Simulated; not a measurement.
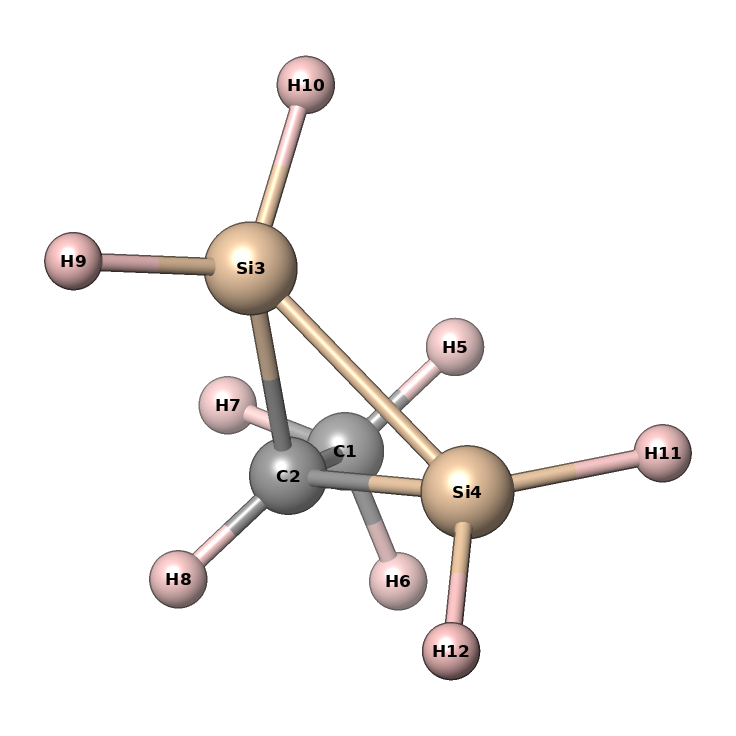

C1 lies behind C2. The molecule seen a little off the C2–C1 bond, C2 in front. Atoms fade into the background with distance from the viewer. The geometry was computed by an optimisation with PBE0-D4/def2-TZVP. No frequency run is at hand to confirm it as a minimum.

What is the torsion angle Si3–C2–C1–H5? The sign is positive where the front bond must turn clockwise to cover the back bond.

Answer. 44°, synclinal (gauche). The bonds about C2–C1 are staggered.

Timing: the PBE0-D4/def2-TZVP relaxation behind this (12 atoms in its input) took 29 s (wall time) on 4 threads of AMD EPYC 7R43. The host was shared, and the program was a development build.
